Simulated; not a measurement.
# C5H12S (ethyl propyl sulfide) at CCSD/6-31G(d) (spherical functions)

Aim: the energy change on altering one bond length of C5H12S (ethyl propyl sulfide) at CCSD/6-31G* (spherical functions), from 2 runs. 

Program for the calculation: unnamed code.

40 further runs of the same task are left out: 40 set aside as unsound or not needed. Runs told in other sessions of the task aren't counted.

## Step 1: The structure to begin with

C5H12S has 18 atoms, charge 0, and is taken as a singlet. SMILES: `CCCSCC`. Geometry: relaxed at PBE0-D4/def2-TZVP. This is one conformer, not always the lowest.

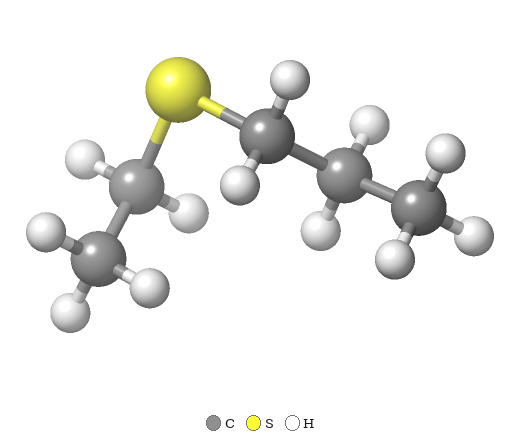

The structure, seen from a chosen angle (carbon grey, sulfur yellow, hydrogen white).

## Step 2: A single-point energy at CCSD/6-31G(d) (spherical functions)

File input.yaml:

```yaml
crystal:
  periodic: [false, false, false]
  atoms:
    - {symbol: C, position_ang: [-1.575510, 2.116410, 0.233450]}
    - {symbol: C, position_ang: [-0.687390, 1.004330, 0.767600]}
    - {symbol: C, position_ang: [0.649770, 0.951970, 0.051550]}
    - {symbol: S, position_ang: [1.814130, -0.273770, 0.681490]}
    - {symbol: C, position_ang: [0.959770, -1.827620, 0.335860]}
    - {symbol: C, position_ang: [0.707040, -2.101940, -1.132620]}
    - {symbol: H, position_ang: [-1.102920, 3.094320, 0.360370]}
    - {symbol: H, position_ang: [-1.778450, 1.984340, -0.833020]}
    - {symbol: H, position_ang: [-2.535900, 2.141530, 0.752960]}
    - {symbol: H, position_ang: [-0.510770, 1.138030, 1.838860]}
    - {symbol: H, position_ang: [-1.201400, 0.044240, 0.657520]}
    - {symbol: H, position_ang: [0.510000, 0.809470, -1.024130]}
    - {symbol: H, position_ang: [1.179120, 1.902090, 0.171290]}
    - {symbol: H, position_ang: [0.031810, -1.870450, 0.911410]}
    - {symbol: H, position_ang: [1.624410, -2.585230, 0.758970]}
    - {symbol: H, position_ang: [0.021950, -1.369990, -1.565910]}
    - {symbol: H, position_ang: [0.255780, -3.089450, -1.264940]}
    - {symbol: H, position_ang: [1.638550, -2.068290, -1.700710]}
basis:
  gaussian:
    orbitals: 6-31G_st_-spherical.json
correlation:
  method: ccsd
  frozen_orbitals: {C: 1, H: 0, S: 5}
accuracy: high
scf:
  omitted_lower_state_checks: [cluster_reference, increment]
```

The basis set 6-31G* is read from a file made from the Basis Set Exchange's data (not shown).

Command:

```console
$ dft run input.yaml --threads 1 --pin off --max-ram 3480MiB --events-out events.jsonl --progress --plain --runs-dir runs
```

The program printed:

```text
Warning: RAYON_NUM_THREADS=1 ignored (pool sized by the plan → 1); use --threads N
Functional definition: HF
  name "HF"
  exchange = exact_x
  correlation = 0
these checks for a lower state are left out or cut short: cluster_reference, increment
2901 factors; integrals over basis functions are off by at most 1.5e-8 eV
mean field evaluation 1: about -16156.3132 eV, gradient 2.9e1 eV
mean field evaluation 2: about -16156.3122 eV, gradient 2.9e1 eV
mean field evaluation 4: about -16159.0493 eV, gradient 3.3e0 eV
mean field evaluation 8: about -16159.0833 eV, gradient 8.7e-5 eV
mean field -16159.08328150 eV, -593.8353575751 hartree, gradient 1.0e-8 eV, S^2 0.000000; 0 other end points of the search recorded, 0 dependent functions left out
10 core orbitals not correlated: weight in the atoms' cores, before any rotation towards them, 1.000 or more for the frozen orbitals, at most 0.000 for the correlated occupied ones
reference -16159.08328150 eV, -593.8353575751 hartree; 19, 19 occupied and 83, 83 virtual orbitals, 2901 factors
second order -21.12444679 eV of doubles, -0.00000000 eV of singles
cycle   1  -22.49580130 eV  change    -1.4e0 eV  update   9.9e-2
cycle   2  -23.15307634 eV  change   -6.6e-1 eV  update   2.9e-2
cycle   3  -23.24880105 eV  change   -9.6e-2 eV  update   9.7e-3
cycle   4  -23.25320246 eV  change   -4.4e-3 eV  update   2.4e-3
cycle   5  -23.25403543 eV  change   -8.3e-4 eV  update   6.9e-4
cycle   6  -23.25407563 eV  change   -4.0e-5 eV  update   2.0e-4
cycle   7  -23.25407824 eV  change   -2.6e-6 eV  update   5.7e-5
cycle   8  -23.25408200 eV  change   -3.8e-6 eV  update   2.2e-5
cycle   9  -23.25407475 eV  change    7.2e-6 eV  update   7.3e-6
cycle  10  -23.25407032 eV  change    4.4e-6 eV  update   2.3e-6
cycle  11  -23.25407059 eV  change   -2.7e-7 eV  update   8.2e-7
cycle  12  -23.25407095 eV  change   -3.6e-7 eV  update   3.1e-7
cycle  13  -23.25407123 eV  change   -2.8e-7 eV  update   1.4e-7
cycle  14  -23.25407133 eV  change   -9.7e-8 eV  update   7.1e-8
cycle  15  -23.25407134 eV  change   -1.1e-8 eV  update   4.2e-8
cycle  16  -23.25407134 eV  change    1.4e-9 eV  update   3.0e-8
cycle  17  -23.25407124 eV  change    9.6e-8 eV  update   1.3e-7
cycle  18  -23.25407124 eV  change    5.3e-9 eV  update   2.7e-8
cycle  19  -23.25407123 eV  change    7.5e-9 eV  update   6.5e-9
cycle  20  -23.25407123 eV  change    1.4e-9 eV  update   2.0e-9
Total energy: -16182.33735273 eV, -594.6899289305 hartree
Checks for a lower state left out: cluster_reference, increment
```

It took 80 s on 1 thread of Arm Neoverse V1, shared host; peak memory 1.1 GiB.

## Step 3: The distorted shape at the same level

File run.yaml:

```yaml
crystal:
  periodic: [false, false, false]
  atoms:
    - {symbol: C, position_ang: [-1.033990, 3.301439, 0.392236]}
    - {symbol: C, position_ang: [-0.145870, 2.189359, 0.926386]}
    - {symbol: C, position_ang: [1.191290, 2.136999, 0.210336]}
    - {symbol: S, position_ang: [2.355650, 0.911259, 0.840276]}
    - {symbol: C, position_ang: [1.501290, -0.642591, 0.494646]}
    - {symbol: C, position_ang: [1.248560, -0.916911, -0.973834]}
    - {symbol: H, position_ang: [-0.561400, 4.279349, 0.519156]}
    - {symbol: H, position_ang: [-1.236930, 3.169369, -0.674234]}
    - {symbol: H, position_ang: [-1.994380, 3.326559, 0.911746]}
    - {symbol: H, position_ang: [0.030750, 2.323059, 1.997646]}
    - {symbol: H, position_ang: [-0.659880, 1.229269, 0.816306]}
    - {symbol: H, position_ang: [1.051520, 1.994499, -0.865344]}
    - {symbol: H, position_ang: [1.720640, 3.087119, 0.330076]}
    - {symbol: H, position_ang: [0.573330, -0.685421, 1.070196]}
    - {symbol: H, position_ang: [2.165930, -1.400201, 0.917756]}
    - {symbol: H, position_ang: [0.563470, -0.184961, -1.407124]}
    - {symbol: H, position_ang: [0.255780, -3.089450, -1.264940]}
    - {symbol: H, position_ang: [2.180070, -0.883261, -1.541924]}
basis:
  gaussian:
    orbitals: 6-31G_st_-spherical.json
correlation:
  method: ccsd
  frozen_orbitals: {C: 1, H: 0, S: 5}
accuracy: high
scf:
  omitted_lower_state_checks: [cluster_reference, increment]
```

The basis set 6-31G* is read from a file made from the Basis Set Exchange's data (not shown).

Command:

```console
$ dft run run.yaml --threads 1 --pin off --max-ram 3480MiB --events-out events.jsonl --progress --plain --runs-dir runs
```

The program printed:

```text
Warning: RAYON_NUM_THREADS=1 ignored (pool sized by the plan → 1); use --threads N
[... 4 set-up lines as earlier in the session ...]
these checks for a lower state are left out or cut short: cluster_reference, increment
2900 factors; integrals over basis functions are off by at most 1.9e-8 eV
mean field evaluation 1: about -16150.3549 eV, gradient 2.9e1 eV
mean field evaluation 2: about -16150.3549 eV, gradient 2.9e1 eV
mean field evaluation 4: about -16153.3609 eV, gradient 4.9e0 eV
mean field evaluation 8: about -16153.4580 eV, gradient 9.3e-2 eV
mean field -16153.45807194 eV, -593.6286349366 hartree, gradient 1.8e-8 eV, S^2 0.000000; 0 other end points of the search recorded, 0 dependent functions left out; unrestricted orbitals would lower it
10 core orbitals not correlated: weight in the atoms' cores, before any rotation towards them, 1.000 or more for the frozen orbitals, at most 0.000 for the correlated occupied ones
reference -16153.45807194 eV, -593.6286349366 hartree; 19, 19 occupied and 83, 83 virtual orbitals, 2900 factors
second order -21.83067754 eV of doubles, -0.00000000 eV of singles
cycle   1  -23.19007739 eV  change    -1.8e0 eV  update   1.6e-1
cycle   2  -24.23650728 eV  change    -1.0e0 eV  update   7.6e-2
cycle   3  -24.63529194 eV  change   -4.0e-1 eV  update   4.3e-2
cycle   4  -24.57830110 eV  change    5.7e-2 eV  update   1.1e-2
cycle   5  -24.57928271 eV  change   -9.8e-4 eV  update   3.9e-3
cycle   6  -24.58007960 eV  change   -8.0e-4 eV  update   1.3e-3
cycle   7  -24.57922800 eV  change    8.5e-4 eV  update   5.1e-4
cycle   8  -24.57944107 eV  change   -2.1e-4 eV  update   2.8e-4
cycle   9  -24.57975249 eV  change   -3.1e-4 eV  update   1.1e-4
cycle  10  -24.57972454 eV  change    2.8e-5 eV  update   5.8e-5
cycle  11  -24.57974078 eV  change   -1.6e-5 eV  update   2.3e-5
cycle  12  -24.57974337 eV  change   -2.6e-6 eV  update   7.9e-6
cycle  13  -24.57975109 eV  change   -7.7e-6 eV  update   3.5e-6
cycle  14  -24.57975446 eV  change   -3.4e-6 eV  update   1.3e-6
cycle  15  -24.57975493 eV  change   -4.8e-7 eV  update   5.1e-7
cycle  16  -24.57975441 eV  change    5.2e-7 eV  update   2.2e-7
cycle  17  -24.57975453 eV  change   -1.1e-7 eV  update   1.3e-7
cycle  18  -24.57975442 eV  change    1.1e-7 eV  update   6.9e-8
cycle  19  -24.57975455 eV  change   -1.4e-7 eV  update   2.0e-7
cycle  20  -24.57975468 eV  change   -1.2e-7 eV  update   7.2e-8
cycle  21  -24.57975474 eV  change   -6.4e-8 eV  update   3.2e-8
cycle  22  -24.57975478 eV  change   -4.3e-8 eV  update   1.5e-8
cycle  23  -24.57975481 eV  change   -2.9e-8 eV  update   7.5e-9
cycle  24  -24.57975482 eV  change   -1.0e-8 eV  update   3.0e-9
cycle  25  -24.57975482 eV  change   -2.1e-9 eV  update   1.3e-9
WARN: these amplitudes may be one of several solutions (largest doubles amplitude 0.38, level shift 0.73 eV)
Total energy: -16178.03782676 eV, -594.5319242656 hartree
Checks for a lower state left out: cluster_reference, increment
```

It took 97 s on 1 thread of Arm Neoverse V1, shared host; peak memory 1.1 GiB.

## Step 4: Results

Level: CCSD/6-31G* (spherical functions), 10 core orbitals frozen.

| quantity | value |
| --- | --- |
| first shape: total energy | -594.68993 Eh |
| first shape: correlation energy (10 core orbitals frozen) | -854.6 mEh |
| first shape: T1 diagnostic | 0.008 |
| distorted shape: total energy | -594.53192 Eh |
| distorted shape: correlation energy (10 core orbitals frozen) | -903.3 mEh |
| distorted shape: T1 diagnostic | 0.022 |
| energy change with the C6–H17 bond stretched from 1.094 to 2.406 Å | 4.300 eV |

One bond (distorted shape) is far stretched, which a spin-restricted single reference describes badly; a broken-symmetry solution may lie lower. With the C6–H17 bond stretched from 1.094 to 2.406 Å the energy rises by 4.30 eV (99 kcal/mol). The first shape isn't relaxed at this level, so the change isn't measured from a minimum. A restricted reference can't describe the breaking bond well at this length. The T1 diagnostic (distorted shape) of 0.022 is above the customary mark for such species, so a single reference may not serve. The restricted solution (distorted shape) is unstable to spin breaking: an unrestricted one lies lower.
